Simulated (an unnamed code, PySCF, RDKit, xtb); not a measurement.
# Isomers of C4H2BrNO2, a sample narrowed down, part 2 of 2

A sample of isomers of C4H2BrNO2 is drawn. Aim: find which of them has the lowest free energy at 298.15 K, then its properties. The sample is small against all isomers, and the most stable one of this formula need not be in it.

xtb, the unnamed code and PySCF; isolated molecules.

**12. Putting it together**

Energies in kcal/mol from c887a; G adds the thermal terms to the CCSD(T)/def2-SVP + MP2/def2-TZVPP - MP2/def2-SVP energy. The columns left of the relaxed level are at the tight-binding geometries.

```tsv
label	SMILES	spin	r2SCAN-D4/def2-SVP	B3LYP/def2-SVP	HF/def2-SVP	MP2/def2-SVP	CCSD(T)/def2-SVP + MP2/def2-TZVPP - MP2/def2-SVP	G	share at equilibrium	T1
c887a	O=Cc1ncoc1Br	singlet	0.0	0.0	0.0	0.0	0.0	0.0	90.6 %	0.014
c384a	O=Cc1ncc(Br)o1	singlet	0.6	0.7	2.1	1.5	1.4	1.3	9.4 %	0.013
c384at	O=Cc1ncc(Br)o1	triplet	68.3	64.9	39.7	98.4	75.7	72.9	< 0.1 %	0.030
```

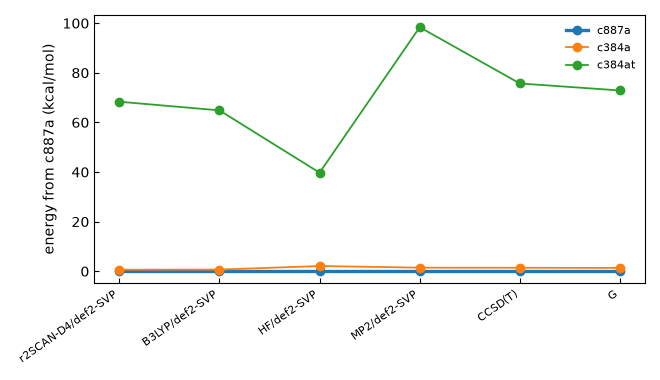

The finalists at each level, measured from c887a.

Lowest found: c887a, `O=Cc1ncoc1Br`, a singlet. Bond lengths: C1–C2 1.473 Å, C2–C4 1.377 Å, C4–Br5 1.849 Å, C2–N6 1.389 Å, C3–N6 1.287 Å, C1–O7 1.209 Å, C3–O8 1.364 Å, C4–O8 1.352 Å, C1–H9 1.118 Å, C3–H10 1.089 Å. Some angles: C1–C2–C4 130.0°, C1–C2–N6 122.1°, C4–C2–N6 107.9°, C2–C1–O7 124.5°, C2–C4–Br5 133.6°, C2–C4–O8 108.1°, Br5–C4–O8 118.3°, C2–N6–C3 105.2°, N6–C3–O8 114.1°, C3–O8–C4 104.7°.

```xyz
10

C     0.9836   -1.0951    0.6152
C     0.5876    0.1652   -0.0355
C    -0.6265    1.8512   -0.4901
C     1.2516    0.9226   -0.9750
Br    2.8771    0.7450   -1.8376
N    -0.6163    0.7972    0.2493
O     2.0191   -1.6816    0.4009
O     0.4843    1.9961   -1.2679
H     0.2198   -1.4674    1.3425
H    -1.3856    2.6268   -0.5772
```

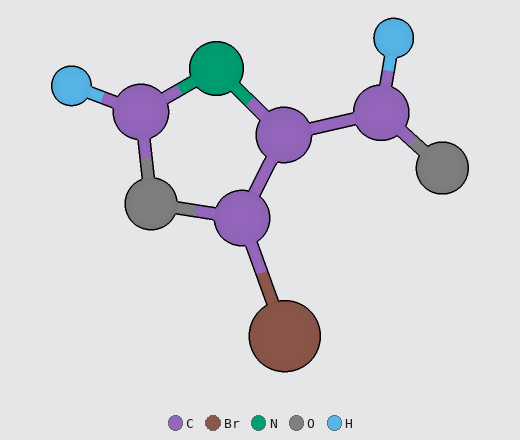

The lowest structure found, seen from a chosen angle (carbon purple, bromine brown, nitrogen teal, oxygen grey, hydrogen blue).

**13. Density, orbitals and dipole (PBE0/def2-SVPD)**

input.yaml

```yaml
crystal:
  periodic: [false, false, false]
  atoms:
    - symbol: C
      position_ang: [0.983585, -1.095127, 0.615241]
    - symbol: C
      position_ang: [0.587556, 0.165232, -0.035479]
    - symbol: C
      position_ang: [-0.626522, 1.851173, -0.490061]
    - symbol: C
      position_ang: [1.251628, 0.922571, -0.974955]
    - symbol: Br
      position_ang: [2.877090, 0.745040, -1.837582]
    - symbol: "N"
      position_ang: [-0.616252, 0.797186, 0.249293]
    - symbol: O
      position_ang: [2.019067, -1.681635, 0.400924]
    - symbol: O
      position_ang: [0.484280, 1.996125, -1.267905]
    - symbol: H
      position_ang: [0.219818, -1.467438, 1.342499]
    - symbol: H
      position_ang: [-1.385613, 2.626787, -0.577240]
basis:
  gaussian:
    orbitals: def2-SVPD
hamiltonian:
  xc: {name: PBE0}
output:
  forces: true
  orbitals: {seedname: orbitals}
```

On the command line:

```console
$ dft run input.yaml --threads 4 --pin off --max-ram 7830MiB --events-out events.jsonl --progress --plain --runs-dir runs
```

The log of the run, shortened:

```text
Warning: RAYON_NUM_THREADS=4 ignored (pool sized by the plan → 4); use --threads N
Functional definition: PBE0
  name "PBE0"
[...]
1826 factors; their error is unknown
[...]
mean field -79775.63235406 eV, -2931.7004151461 hartree, gradient 2.0e-5 eV, S^2 0.000000; 0 other end points of the search recorded, 0 dependent functions left out
[...]
reference -79775.63239939 eV, -2931.7004168118 hartree; 42, 42 occupied and 161, 161 virtual orbitals, 1826 factors
Total energy: -79775.63239939 eV, -2931.7004168118 hartree
Atom 0 at     0.983585    -1.095127     0.615241 Å, force    -0.029372     0.046360    -0.015038 eV/Å
Atom 1 at     0.587556     0.165232    -0.035479 Å, force     0.074488     0.107439    -0.121473 eV/Å
Atom 2 at    -0.626522     1.851173    -0.490061 Å, force     0.257100    -0.158734    -0.043969 eV/Å
Atom 3 at     1.251628     0.922571    -0.974955 Å, force    -0.068193     0.100289    -0.029345 eV/Å
Atom 4 at     2.877090     0.745040    -1.837582 Å, force    -0.350093     0.049343     0.177936 eV/Å
Atom 5 at    -0.616252     0.797186     0.249293 Å, force     0.225033     0.111034    -0.215401 eV/Å
Atom 6 at     2.019067    -1.681635     0.400924 Å, force    -0.214130     0.126691     0.040463 eV/Å
Atom 7 at     0.484280     1.996125    -1.267905 Å, force    -0.051064    -0.317468     0.255645 eV/Å
Atom 8 at     0.219818    -1.467438     1.342499 Å, force     0.108542     0.000567    -0.066146 eV/Å
Atom 9 at    -1.385613     2.626787    -0.577240 Å, force     0.047689    -0.065523     0.017329 eV/Å
Dipole moment:    -0.302510     0.511192    -0.177829 e Å
```

It took 7.8 s on 4 threads of Arm Neoverse V1, shared host; peak memory 0.78 GiB.

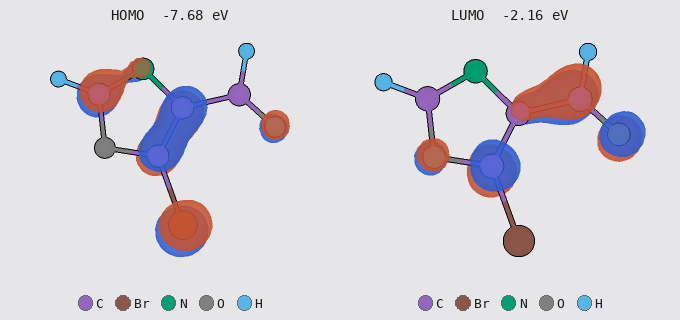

Frontier orbitals of this run, surfaces at ±0.2 Å^-3/2.

**14. Electronic excitations (TD-PBE0/def2-SVPD)**

An in-house driver calls PySCF's response routines at TD-PBE0/def2-SVPD; it has no typed input.

The log of the run:

```text
coarse grid: 48480 points
cycle   1  E = -2931.5209779946  dE =  6.333e-01  |g| = 8.964e-01  |ddm| = 6.367e+00
cycle   2  E = -2930.8475486583  dE =  6.734e-01  |g| = 1.961e+00  |ddm| = 6.156e+00
cycle   3  E = -2931.6920522617  dE = -8.445e-01  |g| = 2.047e-01  |ddm| = 4.720e+00
cycle   4  E = -2931.6964522457  dE = -4.400e-03  |g| = 1.413e-01  |ddm| = 5.101e-01
cycle   5  E = -2931.7002763585  dE = -3.824e-03  |g| = 2.341e-02  |ddm| = 2.193e-01
cycle   6  E = -2931.7003510627  dE = -7.470e-05  |g| = 1.477e-02  |ddm| = 7.509e-02
cycle   7  E = -2931.7003958083  dE = -4.475e-05  |g| = 3.543e-03  |ddm| = 2.831e-02
cycle   8  E = -2931.7003985412  dE = -2.733e-06  |g| = 1.011e-03  |ddm| = 8.842e-03
final grid: 102064 points
cycle   9  E = -2931.7004088669  dE =  3.481e-07  |g| = 1.664e-03  |ddm| = 7.689e-03
cycle  10  E = -2931.7004073073  dE =  1.560e-06  |g| = 3.144e-03  |ddm| = 8.700e-03
cycle  11  E = -2931.7004094716  dE = -2.164e-06  |g| = 2.907e-04  |ddm| = 5.625e-03
cycle  12  E = -2931.7004094905  dE = -1.892e-08  |g| = 4.688e-05  |ddm| = 5.868e-04
cycle  13  E = -2931.7004094909  dE = -4.202e-10  |g| = 1.200e-05  |ddm| = 8.993e-05
converged SCF energy = -2931.7004094909

Static polarisability (au): isotropic 79.978, principal 48.916 89.976 101.041

Singlet excitations
state   eV       nm        f      main configurations
  1   3.7011    335.0   0.00029   H-1->L 0.95
  2   4.8778    254.2   0.17890   H->L 0.97
  3   5.4805    226.2   0.00000   H-2->L 0.94
  4   5.6640    218.9   0.00003   H->L+2 0.98
  5   6.0005    206.6   0.00004   H-1->L+1 0.89
  6   6.0725    204.2   0.12252   H->L+1 0.92
  7   6.1911    200.3   0.00000   H-3->L 0.94
  8   6.2109    199.6   0.00061   H-1->L+2 0.95

Triplet excitations (Tamm-Dancoff, eV): 3.1434 3.3187 4.6652
```

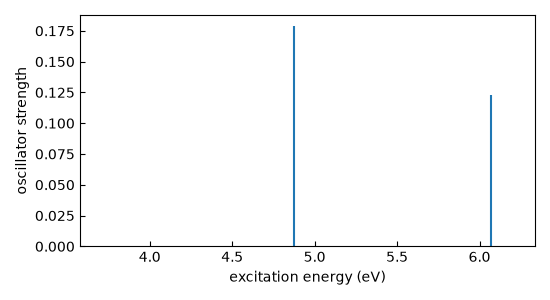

Vertical excitations as sticks.

The roots found:

```tsv
excited state	energy (eV)	strength
1	3.701	0.0003
2	4.878	0.1789
3	5.481	0.0000
4	5.664	0.0000
5	6.000	0.0000
6	6.072	0.1225
7	6.191	0.0000
8	6.211	0.0006
```

**15. NMR shieldings (GIAO PBE0/pcSseg-1)**

An in-house driver calls PySCF's response routines at GIAO PBE0/pcSseg-1; it has no typed input.

The log of the run:

```text
coarse grid: 48480 points
cycle   1  E = -2931.7453667848  dE =  5.563e-01  |g| = 1.155e+00  |ddm| = 3.454e+00
cycle   2  E = -2931.0088093779  dE =  7.366e-01  |g| = 2.089e+00  |ddm| = 3.692e+00
cycle   3  E = -2931.9118188241  dE = -9.030e-01  |g| = 3.858e-01  |ddm| = 3.274e+00
cycle   4  E = -2931.9336146465  dE = -2.180e-02  |g| = 1.797e-01  |ddm| = 4.162e-01
cycle   5  E = -2931.9388033655  dE = -5.189e-03  |g| = 5.415e-02  |ddm| = 1.502e-01
cycle   6  E = -2931.9393195916  dE = -5.162e-04  |g| = 1.441e-02  |ddm| = 3.985e-02
cycle   7  E = -2931.9393451994  dE = -2.561e-05  |g| = 7.987e-03  |ddm| = 1.594e-02
cycle   8  E = -2931.9393590593  dE = -1.386e-05  |g| = 2.001e-03  |ddm| = 6.819e-03
cycle   9  E = -2931.9393597708  dE = -7.115e-07  |g| = 4.939e-04  |ddm| = 2.660e-03
final grid: 102064 points
cycle  10  E = -2931.9393774665  dE =  4.888e-08  |g| = 7.775e-04  |ddm| = 2.208e-03
cycle  11  E = -2931.9393771981  dE =  2.683e-07  |g| = 1.369e-03  |ddm| = 2.018e-03
cycle  12  E = -2931.9393775943  dE = -3.962e-07  |g| = 1.719e-04  |ddm| = 1.246e-03
cycle  13  E = -2931.9393776002  dE = -5.824e-09  |g| = 1.872e-05  |ddm| = 1.449e-04
cycle  14  E = -2931.9393776002  dE = -7.776e-11  |g| = 7.691e-06  |ddm| = 2.431e-05
converged SCF energy = -2931.9393776002

GIAO shielding tensors (ppm)
atom      isotropic    diamagn.    paramagn.     s11        s22        s33       span
  0 C       -4.927     242.546    -247.474    -96.494     -6.114     87.826    184.320
  1 C       41.835     259.741    -217.906    -33.590     43.615    115.479    149.070
  2 C       28.309     253.705    -225.396    -44.210     43.618     85.520    129.730
  3 C       32.607     255.137    -222.530    -26.924     42.698     82.048    108.972
  4 Br    2019.096    3120.012   -1100.916   1373.727   1924.033   2759.529   1385.802
  5 N      -42.567     325.853    -368.419   -253.648    -92.152    218.100    471.748
  6 O     -350.751     396.099    -746.851  -1013.907   -437.047    398.699   1412.606
  7 O      -22.199     399.408    -421.608   -151.242    -72.792    157.436    308.678
  8 H       21.132      26.873      -5.740     18.230     21.455     23.712      5.483
  9 H       23.599      28.386      -4.787     19.856     23.777     27.163      7.306
```

Isotropic shieldings, averaged over atoms that the bond graph makes equivalent (absolute, not shifts; non-relativistic, which misses 10 ppm and more beside bromine and heavier atoms):

```tsv
atoms	shielding (ppm)
C1	-4.9
C2	41.8
C3	28.3
C4	32.6
Br5	2019.1
N6	-42.6
O7	-350.8
O8	-22.2
H9	21.13
H10	23.60
```

**16. The cation at the same geometry (PBE0/def2-SVPD)**

input.yaml

```yaml
crystal:
  periodic: [false, false, false]
  atoms:
    - {symbol: C, position_ang: [0.983585, -1.095127, 0.615241]}
    - {symbol: C, position_ang: [0.587556, 0.165232, -0.035479]}
    - {symbol: C, position_ang: [-0.626522, 1.851173, -0.490061]}
    - {symbol: C, position_ang: [1.251628, 0.922571, -0.974955]}
    - {symbol: Br, position_ang: [2.877090, 0.745040, -1.837582]}
    - {symbol: "N", position_ang: [-0.616252, 0.797186, 0.249293]}
    - {symbol: O, position_ang: [2.019067, -1.681635, 0.400924]}
    - {symbol: O, position_ang: [0.484280, 1.996125, -1.267905]}
    - {symbol: H, position_ang: [0.219818, -1.467438, 1.342499]}
    - {symbol: H, position_ang: [-1.385613, 2.626787, -0.577240]}
basis:
  gaussian:
    orbitals: def2-SVPD
total_charge: 1
magnetization:
  spin_polarized: true
  initial_magnetization: 1
hamiltonian:
  xc: pbe0
```

On the command line:

```console
$ dft run input.yaml --threads 4 --pin off --max-ram 7830MiB --events-out events.jsonl --progress --plain --runs-dir runs
```

The log of the run:

```text
Warning: RAYON_NUM_THREADS=4 ignored (pool sized by the plan → 4); use --threads N
Functional definition: PBE0
  name "PBE0"
  parameter a = 0.25
  parameter kappa = 0.804
  parameter beta = 0.06672455060314922
  exchange = (1 - a)*pbe_x(kappa = kappa, mu = beta*pi^2/3) + a*exact_x
  correlation = pbe_c(beta = beta)
1826 factors; their error is unknown
mean field evaluation 1: about -79745.5466 eV, gradient 6.1e1 eV
mean field evaluation 2: about -79622.8918 eV, gradient 1.5e2 eV
mean field evaluation 4: about -79759.9792 eV, gradient 3.5e1 eV
mean field evaluation 8: about -79765.9084 eV, gradient 1.1e0 eV
mean field evaluation 16: about -79765.9386 eV, gradient 6.3e-2 eV
mean field evaluation 32: about -79766.0614 eV, gradient 1.7e-4 eV
mean field evaluation 64: about -79763.8750 eV, gradient 1.8e1 eV
mean field -79766.06145140 eV, -2931.3486909604 hartree, gradient 8.3e-6 eV, S^2 0.773354; 6 other end points of the search recorded, 0 dependent functions left out
reference -79766.06150659 eV, -2931.3486929886 hartree; 42, 41 occupied and 161, 162 virtual orbitals, 1826 factors
Total energy: -79766.06150659 eV, -2931.3486929886 hartree
```

It took 50 s on 4 threads of Arm Neoverse V1, shared host; peak memory 1.5 GiB.

Difference from the parent: 9.57 eV.

**17. The anion at the same geometry (PBE0/def2-SVPD)**

input.yaml: that of step 16 with these lines changed.

```diff
@@ -16,3 +16,3 @@
     orbitals: def2-SVPD
-total_charge: 1
+total_charge: -1
 magnetization:
@@ -22 +22,3 @@
   xc: pbe0
+scf:
+  lower_state_search: "off"
```

On the command line:

```console
$ dft run input.yaml --threads 4 --pin off --max-ram 7830MiB --events-out events.jsonl --progress --plain --runs-dir runs
```

The log of the run, shortened:

```text
Warning: RAYON_NUM_THREADS=4 ignored (pool sized by the plan → 4); use --threads N
Functional definition: PBE0
  name "PBE0"
[...]
1826 factors; their error is unknown
[...]
mean field -79775.97984353 eV, -2931.7131851484 hartree, gradient 5.4e-6 eV, S^2 0.765328; 0 other end points of the search recorded, 0 dependent functions left out
reference -79775.97988237 eV, -2931.7131865758 hartree; 43, 42 occupied and 160, 161 virtual orbitals, 1826 factors
Total energy: -79775.97988237 eV, -2931.7131865758 hartree
Checks for a lower state left out: stability, starts, cluster_reference, orbital_swaps, neighbouring_geometries, increment
```

It took 8.1 s on 4 threads of Arm Neoverse V1, shared host; peak memory 0.87 GiB.

Parent less the species with the added electron: 0.35 eV.

**18. The triplet at the same geometry (PBE0/def2-SVPD)**

input.yaml

```yaml
crystal:
  periodic: [false, false, false]
  atoms:
    - symbol: C
      position_ang: [0.983585, -1.095127, 0.615241]
    - symbol: C
      position_ang: [0.587556, 0.165232, -0.035479]
    - symbol: C
      position_ang: [-0.626522, 1.851173, -0.490061]
    - symbol: C
      position_ang: [1.251628, 0.922571, -0.974955]
    - symbol: Br
      position_ang: [2.877090, 0.745040, -1.837582]
    - symbol: "N"
      position_ang: [-0.616252, 0.797186, 0.249293]
    - symbol: O
      position_ang: [2.019067, -1.681635, 0.400924]
    - symbol: O
      position_ang: [0.484280, 1.996125, -1.267905]
    - symbol: H
      position_ang: [0.219818, -1.467438, 1.342499]
    - symbol: H
      position_ang: [-1.385613, 2.626787, -0.577240]
basis:
  gaussian:
    orbitals: def2-SVPD
magnetization:
  spin_polarized: true
  initial_magnetization: 2
hamiltonian:
  xc: {name: PBE0}
```

On the command line:

```console
$ dft run input.yaml --threads 4 --pin off --max-ram 7830MiB --events-out events.jsonl --progress --plain --runs-dir runs
```

The log of the run:

```text
Warning: RAYON_NUM_THREADS=4 ignored (pool sized by the plan → 4); use --threads N
Functional definition: PBE0
  name "PBE0"
  parameter a = 0.25
  parameter kappa = 0.804
  parameter beta = 0.06672455060314922
  exchange = (1 - a)*pbe_x(kappa = kappa, mu = beta*pi^2/3) + a*exact_x
  correlation = pbe_c(beta = beta)
1826 factors; their error is unknown
mean field evaluation 1: about -79761.0985 eV, gradient 4.6e1 eV
mean field evaluation 2: about -79622.3681 eV, gradient 1.3e2 eV
mean field evaluation 4: about -79767.9687 eV, gradient 2.9e1 eV
mean field evaluation 8: about -79772.3488 eV, gradient 1.5e0 eV
mean field evaluation 16: about -79772.4937 eV, gradient 4.3e-2 eV
mean field evaluation 32: about -79772.4938 eV, gradient 6.2e-5 eV
mean field -79772.49375286 eV, -2931.5850736791 hartree, gradient 1.5e-5 eV, S^2 2.024965; 2 other end points of the search recorded, 0 dependent functions left out
reference -79772.49379750 eV, -2931.5850753199 hartree; 43, 41 occupied and 160, 162 virtual orbitals, 1826 factors
Total energy: -79772.49379750 eV, -2931.5850753199 hartree
```

Wall time 18 s (4 threads of Arm Neoverse V1, shared host); peak memory 1 GiB.

It lies 3.14 eV above the singlet.

**19. Summary of results**

What follows sums up all 2 parts.

```
                                           quantity                                                                  value
                             lowest structure found                                                  O=Cc1ncoc1Br, singlet
                                      next finalist                      O=Cc1ncc(Br)o1, singlet, 1.3 kcal/mol higher in G
          share at equilibrium, among the finalists                                                                 90.6 %
                                             funnel  6 starts, 6 minima at GFN2-xTB, 6 screening runs, 3 relaxed, 3 ranked
                     dipole moment (PBE0/def2-SVPD)                                                                 2.98 D
                       HOMO energy (PBE0/def2-SVPD)                                                               -7.68 eV
                       LUMO energy (PBE0/def2-SVPD)                                                               -2.16 eV
                     HOMO–LUMO gap (PBE0/def2-SVPD)                                                                5.52 eV
              lowest excitation (TD-PBE0/def2-SVPD)                                                    3.70 eV (f = 0.000)
       strongest of the states computed, same level                                                    4.88 eV (f = 0.179)
lowest triplet excitation, same level, Tamm-Dancoff                                                                3.14 eV
                         vertical ionisation energy                                                                9.57 eV
                         vertical electron affinity                                                                0.35 eV
                      vertical triplet less singlet                                                               +3.14 eV
```

In words: The search ends on `O=Cc1ncoc1Br`. Its margin of 1.3 kcal/mol is inside the likely error of CCSD(T)/def2-SVP + MP2/def2-TZVPP - MP2/def2-SVP with harmonic terms (about 1.5 kcal/mol), so the order of the first two is not settled. r2SCAN-D4/def2-SVP, B3LYP/def2-SVP, HF/def2-SVP and MP2/def2-SVP already put its bonding pattern lowest among the structures in one piece. The search is not exhaustive (a finite list of starts, one conformer a finalist), so a lower isomer can't be ruled out. Only 4 drawn patterns were tried, so whole families of isomers are missing, and the result ranks this sample alone. The lowest isomer need not be the one that is made and kept in a bottle, which depends on barriers.
